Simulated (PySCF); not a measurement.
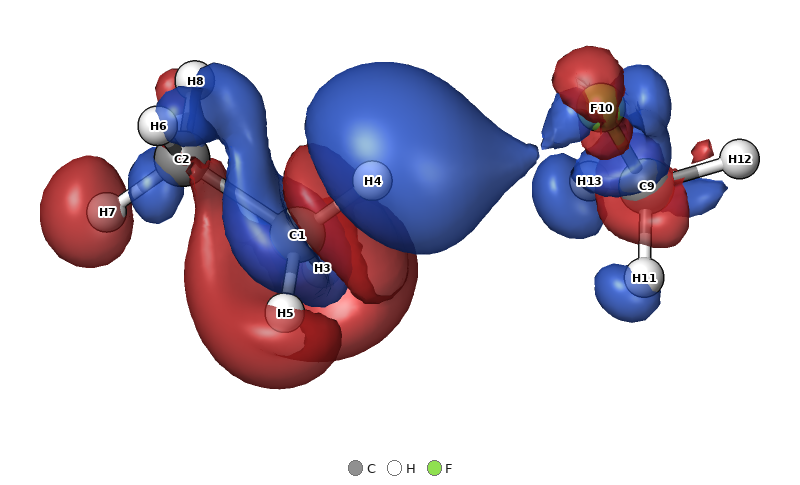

Figure 1: C3H9F, SMILES `CC.CF`. Density of the complex less the densities of the two fragments at the same geometry, ±0.0005 e/Å³ (red: gain, blue: loss). Fragment A: H6C2 (atoms 1–8); fragment B: H3CF.

Computed with PySCF, BP86/6-311G**, geometry: GFN2-xTB.

### Which way does charge flow?

Hirshfeld charges show almost no net transfer (under 0.005 e). By Hirshfeld charges, electrons gather most on H3 (−0.004 e) and leave H4 most (+0.007 e); 0.02 e is displaced in all, which induces a dipole of 0.14 D.

### What is the interaction energy, and which contacts carry it?

The counterpoise-corrected interaction energy of the frozen fragments is +0.6 kcal/mol without dispersion correction and −0.4 kcal/mol with D3(BJ). The pair geometry is semi-empirical, not a minimum at this level. Contacts: H4···F10, weak C–H hydrogen bond, 2.64 Å, ρ = 0.006 a.u. The pose is a local one from a semi-empirical search, not shown to be the most stable.

Time and hardware: the PySCF run behind this (13 atoms in its input) took 24 s of wall time on one thread of Intel Xeon 6975P-C (Granite Rapids). The host was shared, so the time is rough.
